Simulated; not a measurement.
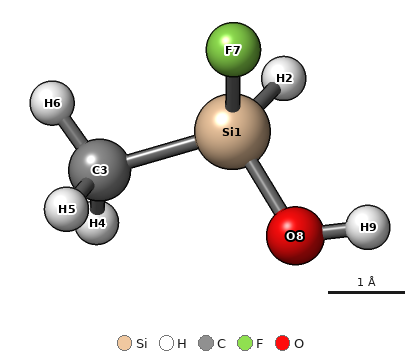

**Figure 1.** The starting structure (ball-and-stick view, seen at a tilt; atoms are numbered from 1 in the order of the input).

# Molecular dynamics, with input and output: CH5FOSi (part 1 of 3)

System: CH5FOSi.
Method: RKS PBE/def2-SVP.

It belongs to a series of runs on one base structure; here: dynamics from the start. Figures and captions count atoms from 1; the log counts them from 0 in places.

## The input
```yaml
crystal:
  periodic: [false, false, false]
  atoms:
    - { symbol: Si, position_ang: [0.079113, -0.087491, 0.120128] }
    - { symbol: H, position_ang: [0.077999, -0.177025, 1.620051] }
    - { symbol: C, position_ang: [1.778928, -3.6e-05, -0.6308] }
    - { symbol: H, position_ang: [2.373003, -0.898534, -0.367806] }
    - { symbol: H, position_ang: [1.709674, 0.056535, -1.73602] }
    - { symbol: H, position_ang: [2.323822, 0.895308, -0.269697] }
    - { symbol: F, position_ang: [-0.743141, 1.292133, -0.230439] }
    - { symbol: O, position_ang: [-0.70208, -1.392018, -0.571176] }
    - { symbol: H, position_ang: [-1.581619, -1.598871, -0.211139] }
basis:
  gaussian: { orbitals: def2-SVP }
hamiltonian:
  xc: pbe
md:
  timestep: 1.0
  n_steps: 250
  ensemble: nvt_langevin
  temperature: 200.0
  initial_velocities: maxwell_boltzmann
  seed: 316723
  friction: 0.01
```

Hardware: 2 threads of Arm Neoverse V1, 24 GiB of memory available, shared host.

Command:
```bash
dft run input.yaml --threads 2 --pin off --max-ram 3072MiB --backend cpu --events-out ev --progress --plain --runs-dir out
```

## What the program printed
```
Engine: dft, aarch64-unknown-linux-gnu
Functional definition: PBE
  parameter kappa = 0.804
  parameter beta = 0.06672455060314922
  exchange = pbe_x(kappa = kappa, mu = beta*pi^2/3)
  correlation = pbe_c(beta = beta)
935 factors; their error is unknown
mean field evaluation 1: about -13734.4675 eV, gradient 7.5e1 eV
mean field evaluation 2: about -13706.9217 eV, gradient 1.3e2 eV
mean field evaluation 4: about -13745.5433 eV, gradient 8.5e0 eV
mean field evaluation 8: about -13745.6881 eV, gradient 1.2e-1 eV
mean field evaluation 16: about -13745.6331 eV, gradient 6.6e-5 eV
mean field -13745.63307033 eV, -505.1426982099 hartree, gradient 2.0e-5 eV, S^2 0.000000; 0 other end points of the search recorded, 0 dependent functions left out
the calculation of the forces begins
reference -13745.63310191 eV, -505.1426993706 hartree; 21, 21 occupied and 64, 64 virtual orbitals, 935 factors
md step     0: t =     0.00 fs  T =   177.8 K  F+E_penalty+E_count = -13745.63307033 eV  E_kin = 0.206816 eV  (26 SCF iters)
these checks for a lower state are left out or cut short: starts, cluster_reference, orbital_swaps, neighbouring_geometries, increment
935 factors; their error is unknown
mean field -13745.61011245 eV, -505.1418545234 hartree, gradient 1.6e-5 eV, S^2 0.000000; 0 other end points of the search recorded, 0 dependent functions left out
the calculation of the forces begins
reference -13745.61014390 eV, -505.1418556791 hartree; 21, 21 occupied and 64, 64 virtual orbitals, 935 factors
md step     1: t =     1.00 fs  T =   168.8 K  F+E_penalty+E_count = -13745.61011245 eV  E_kin = 0.196410 eV  (27 SCF iters)
[... from here on the SCF iterations and repeated set-up lines of each step are left out, up to the last step ...]
md step     2: t =     2.00 fs  T =   156.8 K  F+E_penalty+E_count = -13745.56286762 eV  E_kin = 0.182363 eV  (27 SCF iters)
md step     3: t =     3.00 fs  T =   139.6 K  F+E_penalty+E_count = -13745.53983836 eV  E_kin = 0.162443 eV  (27 SCF iters)
md step     4: t =     4.00 fs  T =   145.2 K  F+E_penalty+E_count = -13745.55437800 eV  E_kin = 0.168919 eV  (28 SCF iters)
md step     5: t =     5.00 fs  T =   163.9 K  F+E_penalty+E_count = -13745.56257354 eV  E_kin = 0.190661 eV  (28 SCF iters)
md step     6: t =     6.00 fs  T =   141.0 K  F+E_penalty+E_count = -13745.53302586 eV  E_kin = 0.164021 eV  (29 SCF iters)
md step     7: t =     7.00 fs  T =   120.6 K  F+E_penalty+E_count = -13745.48167499 eV  E_kin = 0.140356 eV  (28 SCF iters)
md step     8: t =     8.00 fs  T =    90.4 K  F+E_penalty+E_count = -13745.44335286 eV  E_kin = 0.105118 eV  (28 SCF iters)
md step     9: t =     9.00 fs  T =    93.9 K  F+E_penalty+E_count = -13745.44296828 eV  E_kin = 0.109193 eV  (28 SCF iters)
md step    10: t =    10.00 fs  T =   110.7 K  F+E_penalty+E_count = -13745.46875745 eV  E_kin = 0.128801 eV  (29 SCF iters)
md step    11: t =    11.00 fs  T =   135.4 K  F+E_penalty+E_count = -13745.49589391 eV  E_kin = 0.157475 eV  (27 SCF iters)
md step    12: t =    12.00 fs  T =   146.8 K  F+E_penalty+E_count = -13745.50618497 eV  E_kin = 0.170805 eV  (27 SCF iters)
md step    13: t =    13.00 fs  T =   127.4 K  F+E_penalty+E_count = -13745.48948901 eV  E_kin = 0.148207 eV  (27 SCF iters)
md step    14: t =    14.00 fs  T =   120.2 K  F+E_penalty+E_count = -13745.47960210 eV  E_kin = 0.139874 eV  (28 SCF iters)
md step    15: t =    15.00 fs  T =   143.3 K  F+E_penalty+E_count = -13745.50779226 eV  E_kin = 0.166746 eV  (28 SCF iters)
md step    16: t =    16.00 fs  T =   167.7 K  F+E_penalty+E_count = -13745.54935905 eV  E_kin = 0.195123 eV  (27 SCF iters)
md step    17: t =    17.00 fs  T =   168.4 K  F+E_penalty+E_count = -13745.56037814 eV  E_kin = 0.195940 eV  (28 SCF iters)
md step    18: t =    18.00 fs  T =   160.3 K  F+E_penalty+E_count = -13745.53827267 eV  E_kin = 0.186511 eV  (27 SCF iters)
md step    19: t =    19.00 fs  T =   153.4 K  F+E_penalty+E_count = -13745.51285038 eV  E_kin = 0.178486 eV  (28 SCF iters)
md step    20: t =    20.00 fs  T =   155.9 K  F+E_penalty+E_count = -13745.52338677 eV  E_kin = 0.181307 eV  (27 SCF iters)
md step    21: t =    21.00 fs  T =   188.2 K  F+E_penalty+E_count = -13745.56284368 eV  E_kin = 0.218913 eV  (28 SCF iters)
md step    22: t =    22.00 fs  T =   200.0 K  F+E_penalty+E_count = -13745.57544531 eV  E_kin = 0.232695 eV  (27 SCF iters)
md step    23: t =    23.00 fs  T =   159.6 K  F+E_penalty+E_count = -13745.53909236 eV  E_kin = 0.185680 eV  (28 SCF iters)
md step    24: t =    24.00 fs  T =   116.1 K  F+E_penalty+E_count = -13745.48835221 eV  E_kin = 0.135051 eV  (27 SCF iters)
md step    25: t =    25.00 fs  T =   100.5 K  F+E_penalty+E_count = -13745.47007949 eV  E_kin = 0.116966 eV  (27 SCF iters)
md step    26: t =    26.00 fs  T =   108.8 K  F+E_penalty+E_count = -13745.47839862 eV  E_kin = 0.126549 eV  (28 SCF iters)
md step    27: t =    27.00 fs  T =    95.8 K  F+E_penalty+E_count = -13745.47624595 eV  E_kin = 0.111405 eV  (28 SCF iters)
md step    28: t =    28.00 fs  T =    77.3 K  F+E_penalty+E_count = -13745.45350078 eV  E_kin = 0.089945 eV  (27 SCF iters)
md step    29: t =    29.00 fs  T =    68.4 K  F+E_penalty+E_count = -13745.43534917 eV  E_kin = 0.079544 eV  (28 SCF iters)
md step    30: t =    30.00 fs  T =    66.4 K  F+E_penalty+E_count = -13745.43558329 eV  E_kin = 0.077296 eV  (28 SCF iters)
md step    31: t =    31.00 fs  T =    73.6 K  F+E_penalty+E_count = -13745.44766583 eV  E_kin = 0.085595 eV  (27 SCF iters)
md step    32: t =    32.00 fs  T =    92.1 K  F+E_penalty+E_count = -13745.47142918 eV  E_kin = 0.107183 eV  (28 SCF iters)
md step    33: t =    33.00 fs  T =   113.1 K  F+E_penalty+E_count = -13745.50062951 eV  E_kin = 0.131540 eV  (28 SCF iters)
md step    34: t =    34.00 fs  T =   123.7 K  F+E_penalty+E_count = -13745.51825285 eV  E_kin = 0.143959 eV  (28 SCF iters)
md step    35: t =    35.00 fs  T =   120.2 K  F+E_penalty+E_count = -13745.51408807 eV  E_kin = 0.139808 eV  (28 SCF iters)
md step    36: t =    36.00 fs  T =   124.7 K  F+E_penalty+E_count = -13745.51305147 eV  E_kin = 0.145122 eV  (28 SCF iters)
md step    37: t =    37.00 fs  T =   148.4 K  F+E_penalty+E_count = -13745.53714153 eV  E_kin = 0.172610 eV  (27 SCF iters)
md step    38: t =    38.00 fs  T =   173.2 K  F+E_penalty+E_count = -13745.56113443 eV  E_kin = 0.201459 eV  (26 SCF iters)
md step    39: t =    39.00 fs  T =   166.1 K  F+E_penalty+E_count = -13745.55079713 eV  E_kin = 0.193215 eV  (28 SCF iters)
md step    40: t =    40.00 fs  T =   132.8 K  F+E_penalty+E_count = -13745.51064212 eV  E_kin = 0.154470 eV  (29 SCF iters)
md step    41: t =    41.00 fs  T =   110.2 K  F+E_penalty+E_count = -13745.48172461 eV  E_kin = 0.128156 eV  (28 SCF iters)
md step    42: t =    42.00 fs  T =   106.2 K  F+E_penalty+E_count = -13745.48937549 eV  E_kin = 0.123603 eV  (29 SCF iters)
md step    43: t =    43.00 fs  T =   120.0 K  F+E_penalty+E_count = -13745.51097240 eV  E_kin = 0.139644 eV  (29 SCF iters)
md step    44: t =    44.00 fs  T =   113.7 K  F+E_penalty+E_count = -13745.51439509 eV  E_kin = 0.132261 eV  (28 SCF iters)
md step    45: t =    45.00 fs  T =   102.4 K  F+E_penalty+E_count = -13745.49730946 eV  E_kin = 0.119162 eV  (29 SCF iters)
md step    46: t =    46.00 fs  T =   102.8 K  F+E_penalty+E_count = -13745.49116770 eV  E_kin = 0.119582 eV  (28 SCF iters)
md step    47: t =    47.00 fs  T =   117.4 K  F+E_penalty+E_count = -13745.51443806 eV  E_kin = 0.136541 eV  (29 SCF iters)
md step    48: t =    48.00 fs  T =   129.8 K  F+E_penalty+E_count = -13745.53623259 eV  E_kin = 0.150981 eV  (28 SCF iters)
md step    49: t =    49.00 fs  T =   128.2 K  F+E_penalty+E_count = -13745.53272993 eV  E_kin = 0.149175 eV  (28 SCF iters)
md step    50: t =    50.00 fs  T =   112.9 K  F+E_penalty+E_count = -13745.51001705 eV  E_kin = 0.131380 eV  (28 SCF iters)
md step    51: t =    51.00 fs  T =   108.9 K  F+E_penalty+E_count = -13745.49227036 eV  E_kin = 0.126676 eV  (28 SCF iters)
md step    52: t =    52.00 fs  T =   128.6 K  F+E_penalty+E_count = -13745.49778972 eV  E_kin = 0.149558 eV  (28 SCF iters)
md step    53: t =    53.00 fs  T =   160.4 K  F+E_penalty+E_count = -13745.52013458 eV  E_kin = 0.186638 eV  (29 SCF iters)
md step    54: t =    54.00 fs  T =   178.0 K  F+E_penalty+E_count = -13745.53569819 eV  E_kin = 0.207104 eV  (28 SCF iters)
md step    55: t =    55.00 fs  T =   173.5 K  F+E_penalty+E_count = -13745.52777248 eV  E_kin = 0.201803 eV  (28 SCF iters)
md step    56: t =    56.00 fs  T =   155.2 K  F+E_penalty+E_count = -13745.50651501 eV  E_kin = 0.180566 eV  (29 SCF iters)
md step    57: t =    57.00 fs  T =   144.6 K  F+E_penalty+E_count = -13745.50316865 eV  E_kin = 0.168259 eV  (27 SCF iters)
md step    58: t =    58.00 fs  T =   169.9 K  F+E_penalty+E_count = -13745.53187335 eV  E_kin = 0.197609 eV  (29 SCF iters)
md step    59: t =    59.00 fs  T =   191.8 K  F+E_penalty+E_count = -13745.56263494 eV  E_kin = 0.223109 eV  (28 SCF iters)
md step    60: t =    60.00 fs  T =   188.0 K  F+E_penalty+E_count = -13745.56123638 eV  E_kin = 0.218686 eV  (27 SCF iters)
md step    61: t =    61.00 fs  T =   169.2 K  F+E_penalty+E_count = -13745.52961944 eV  E_kin = 0.196877 eV  (28 SCF iters)
md step    62: t =    62.00 fs  T =   145.7 K  F+E_penalty+E_count = -13745.50074365 eV  E_kin = 0.169468 eV  (28 SCF iters)
md step    63: t =    63.00 fs  T =   152.2 K  F+E_penalty+E_count = -13745.49585408 eV  E_kin = 0.177027 eV  (28 SCF iters)
md step    64: t =    64.00 fs  T =   162.4 K  F+E_penalty+E_count = -13745.50388933 eV  E_kin = 0.188982 eV  (28 SCF iters)
md step    65: t =    65.00 fs  T =   165.2 K  F+E_penalty+E_count = -13745.49763418 eV  E_kin = 0.192201 eV  (28 SCF iters)
md step    66: t =    66.00 fs  T =   122.9 K  F+E_penalty+E_count = -13745.47704058 eV  E_kin = 0.142931 eV  (29 SCF iters)
md step    67: t =    67.00 fs  T =   115.6 K  F+E_penalty+E_count = -13745.47133819 eV  E_kin = 0.134532 eV  (29 SCF iters)
md step    68: t =    68.00 fs  T =   119.9 K  F+E_penalty+E_count = -13745.48995134 eV  E_kin = 0.139490 eV  (29 SCF iters)
md step    69: t =    69.00 fs  T =   150.7 K  F+E_penalty+E_count = -13745.51937535 eV  E_kin = 0.175310 eV  (28 SCF iters)
md step    70: t =    70.00 fs  T =   166.5 K  F+E_penalty+E_count = -13745.54016405 eV  E_kin = 0.193754 eV  (29 SCF iters)
md step    71: t =    71.00 fs  T =   165.1 K  F+E_penalty+E_count = -13745.55171274 eV  E_kin = 0.192037 eV  (28 SCF iters)
md step    72: t =    72.00 fs  T =   176.3 K  F+E_penalty+E_count = -13745.55644407 eV  E_kin = 0.205066 eV  (28 SCF iters)
md step    73: t =    73.00 fs  T =   182.9 K  F+E_penalty+E_count = -13745.56215584 eV  E_kin = 0.212750 eV  (28 SCF iters)
md step    74: t =    74.00 fs  T =   201.4 K  F+E_penalty+E_count = -13745.57136309 eV  E_kin = 0.234321 eV  (28 SCF iters)
md step    75: t =    75.00 fs  T =   192.8 K  F+E_penalty+E_count = -13745.57171866 eV  E_kin = 0.224294 eV  (28 SCF iters)
md step    76: t =    76.00 fs  T =   174.5 K  F+E_penalty+E_count = -13745.55469507 eV  E_kin = 0.203031 eV  (28 SCF iters)
md step    77: t =    77.00 fs  T =   163.9 K  F+E_penalty+E_count = -13745.52004051 eV  E_kin = 0.190614 eV  (27 SCF iters)
md step    78: t =    78.00 fs  T =   126.9 K  F+E_penalty+E_count = -13745.47794272 eV  E_kin = 0.147679 eV  (28 SCF iters)
md step    79: t =    79.00 fs  T =   116.4 K  F+E_penalty+E_count = -13745.45762860 eV  E_kin = 0.135455 eV  (28 SCF iters)
md step    80: t =    80.00 fs  T =   125.9 K  F+E_penalty+E_count = -13745.46552655 eV  E_kin = 0.146483 eV  (28 SCF iters)
md step    81: t =    81.00 fs  T =   135.7 K  F+E_penalty+E_count = -13745.47691233 eV  E_kin = 0.157900 eV  (29 SCF iters)
md step    82: t =    82.00 fs  T =   138.3 K  F+E_penalty+E_count = -13745.47901800 eV  E_kin = 0.160882 eV  (29 SCF iters)
md step    83: t =    83.00 fs  T =   143.5 K  F+E_penalty+E_count = -13745.48477956 eV  E_kin = 0.166904 eV  (29 SCF iters)
md step    84: t =    84.00 fs  T =   142.5 K  F+E_penalty+E_count = -13745.50335200 eV  E_kin = 0.165825 eV  (29 SCF iters)
md step    85: t =    85.00 fs  T =   156.1 K  F+E_penalty+E_count = -13745.52161415 eV  E_kin = 0.181608 eV  (28 SCF iters)
md step    86: t =    86.00 fs  T =   176.2 K  F+E_penalty+E_count = -13745.52130746 eV  E_kin = 0.204992 eV  (28 SCF iters)
md step    87: t =    87.00 fs  T =   188.9 K  F+E_penalty+E_count = -13745.50727537 eV  E_kin = 0.219809 eV  (27 SCF iters)
md step    88: t =    88.00 fs  T =   175.5 K  F+E_penalty+E_count = -13745.50769164 eV  E_kin = 0.204214 eV  (28 SCF iters)
md step    89: t =    89.00 fs  T =   192.0 K  F+E_penalty+E_count = -13745.52181465 eV  E_kin = 0.223412 eV  (27 SCF iters)
md step    90: t =    90.00 fs  T =   184.8 K  F+E_penalty+E_count = -13745.51804390 eV  E_kin = 0.215012 eV  (28 SCF iters)
md step    91: t =    91.00 fs  T =   155.7 K  F+E_penalty+E_count = -13745.50123463 eV  E_kin = 0.181087 eV  (28 SCF iters)
md step    92: t =    92.00 fs  T =   158.3 K  F+E_penalty+E_count = -13745.49375269 eV  E_kin = 0.184169 eV  (29 SCF iters)
md step    93: t =    93.00 fs  T =   168.4 K  F+E_penalty+E_count = -13745.49999350 eV  E_kin = 0.195963 eV  (28 SCF iters)
md step    94: t =    94.00 fs  T =   176.0 K  F+E_penalty+E_count = -13745.50378704 eV  E_kin = 0.204790 eV  (29 SCF iters)
md step    95: t =    95.00 fs  T =   176.1 K  F+E_penalty+E_count = -13745.49526448 eV  E_kin = 0.204906 eV  (28 SCF iters)
md step    96: t =    96.00 fs  T =   170.1 K  F+E_penalty+E_count = -13745.49222423 eV  E_kin = 0.197941 eV  (28 SCF iters)
md step    97: t =    97.00 fs  T =   191.8 K  F+E_penalty+E_count = -13745.50389679 eV  E_kin = 0.223101 eV  (27 SCF iters)
md step    98: t =    98.00 fs  T =   186.3 K  F+E_penalty+E_count = -13745.50834080 eV  E_kin = 0.216703 eV  (28 SCF iters)
md step    99: t =    99.00 fs  T =   188.2 K  F+E_penalty+E_count = -13745.49247639 eV  E_kin = 0.218903 eV  (29 SCF iters)
md step   100: t =   100.00 fs  T =   180.1 K  F+E_penalty+E_count = -13745.47452335 eV  E_kin = 0.209532 eV  (28 SCF iters)
md step   101: t =   101.00 fs  T =   176.9 K  F+E_penalty+E_count = -13745.47362798 eV  E_kin = 0.205818 eV  (28 SCF iters)
md step   102: t =   102.00 fs  T =   163.7 K  F+E_penalty+E_count = -13745.48077703 eV  E_kin = 0.190493 eV  (28 SCF iters)
md step   103: t =   103.00 fs  T =   156.4 K  F+E_penalty+E_count = -13745.47502679 eV  E_kin = 0.181957 eV  (28 SCF iters)
md step   104: t =   104.00 fs  T =   160.2 K  F+E_penalty+E_count = -13745.46579323 eV  E_kin = 0.186403 eV  (29 SCF iters)
md step   105: t =   105.00 fs  T =   181.0 K  F+E_penalty+E_count = -13745.48107094 eV  E_kin = 0.210588 eV  (28 SCF iters)
md step   106: t =   106.00 fs  T =   218.4 K  F+E_penalty+E_count = -13745.51008780 eV  E_kin = 0.254103 eV  (28 SCF iters)
md step   107: t =   107.00 fs  T =   201.7 K  F+E_penalty+E_count = -13745.51543238 eV  E_kin = 0.234658 eV  (28 SCF iters)
md step   108: t =   108.00 fs  T =   179.4 K  F+E_penalty+E_count = -13745.49581283 eV  E_kin = 0.208712 eV  (28 SCF iters)
md step   109: t =   109.00 fs  T =   184.3 K  F+E_penalty+E_count = -13745.47854958 eV  E_kin = 0.214424 eV  (29 SCF iters)
md step   110: t =   110.00 fs  T =   192.0 K  F+E_penalty+E_count = -13745.48617715 eV  E_kin = 0.223316 eV  (28 SCF iters)
md step   111: t =   111.00 fs  T =   218.6 K  F+E_penalty+E_count = -13745.50301433 eV  E_kin = 0.254355 eV  (29 SCF iters)
md step   112: t =   112.00 fs  T =   208.9 K  F+E_penalty+E_count = -13745.49623626 eV  E_kin = 0.243069 eV  (28 SCF iters)
md step   113: t =   113.00 fs  T =   169.6 K  F+E_penalty+E_count = -13745.47847622 eV  E_kin = 0.197296 eV  (29 SCF iters)
md step   114: t =   114.00 fs  T =   166.5 K  F+E_penalty+E_count = -13745.48880000 eV  E_kin = 0.193675 eV  (27 SCF iters)
md step   115: t =   115.00 fs  T =   187.3 K  F+E_penalty+E_count = -13745.50929890 eV  E_kin = 0.217939 eV  (29 SCF iters)
md step   116: t =   116.00 fs  T =   177.5 K  F+E_penalty+E_count = -13745.50368705 eV  E_kin = 0.206525 eV  (28 SCF iters)
md step   117: t =   117.00 fs  T =   182.4 K  F+E_penalty+E_count = -13745.49126394 eV  E_kin = 0.212155 eV  (27 SCF iters)
md step   118: t =   118.00 fs  T =   181.0 K  F+E_penalty+E_count = -13745.49816203 eV  E_kin = 0.210541 eV  (28 SCF iters)
md step   119: t =   119.00 fs  T =   190.0 K  F+E_penalty+E_count = -13745.51124455 eV  E_kin = 0.221065 eV  (28 SCF iters)
md step   120: t =   120.00 fs  T =   170.5 K  F+E_penalty+E_count = -13745.50703421 eV  E_kin = 0.198382 eV  (28 SCF iters)
md step   121: t =   121.00 fs  T =   163.8 K  F+E_penalty+E_count = -13745.48869684 eV  E_kin = 0.190526 eV  (28 SCF iters)
md step   122: t =   122.00 fs  T =   148.5 K  F+E_penalty+E_count = -13745.48168608 eV  E_kin = 0.172744 eV  (28 SCF iters)
md step   123: t =   123.00 fs  T =   161.6 K  F+E_penalty+E_count = -13745.48751405 eV  E_kin = 0.187955 eV  (29 SCF iters)
md step   124: t =   124.00 fs  T =   165.2 K  F+E_penalty+E_count = -13745.47789287 eV  E_kin = 0.192178 eV  (28 SCF iters)
md step   125: t =   125.00 fs  T =   138.6 K  F+E_penalty+E_count = -13745.45205655 eV  E_kin = 0.161183 eV  (29 SCF iters)
md step   126: t =   126.00 fs  T =   136.6 K  F+E_penalty+E_count = -13745.43985968 eV  E_kin = 0.158967 eV  (29 SCF iters)
md step   127: t =   127.00 fs  T =   170.9 K  F+E_penalty+E_count = -13745.46007402 eV  E_kin = 0.198871 eV  (28 SCF iters)
md step   128: t =   128.00 fs  T =   185.4 K  F+E_penalty+E_count = -13745.48764522 eV  E_kin = 0.215699 eV  (28 SCF iters)
md step   129: t =   129.00 fs  T =   175.9 K  F+E_penalty+E_count = -13745.47939377 eV  E_kin = 0.204596 eV  (28 SCF iters)
md step   130: t =   130.00 fs  T =   145.1 K  F+E_penalty+E_count = -13745.44902463 eV  E_kin = 0.168823 eV  (28 SCF iters)
md step   131: t =   131.00 fs  T =   163.6 K  F+E_penalty+E_count = -13745.45206492 eV  E_kin = 0.190334 eV  (28 SCF iters)
md step   132: t =   132.00 fs  T =   189.6 K  F+E_penalty+E_count = -13745.47725612 eV  E_kin = 0.220591 eV  (29 SCF iters)
md step   133: t =   133.00 fs  T =   204.6 K  F+E_penalty+E_count = -13745.47676917 eV  E_kin = 0.238001 eV  (29 SCF iters)
```

Timing: the PBE/def2-SVP dynamics run behind this (9 atoms in its input) took 4.7 min on 2 threads of Arm Neoverse V1. The machine was shared, so the time is rough. The program was a development build.
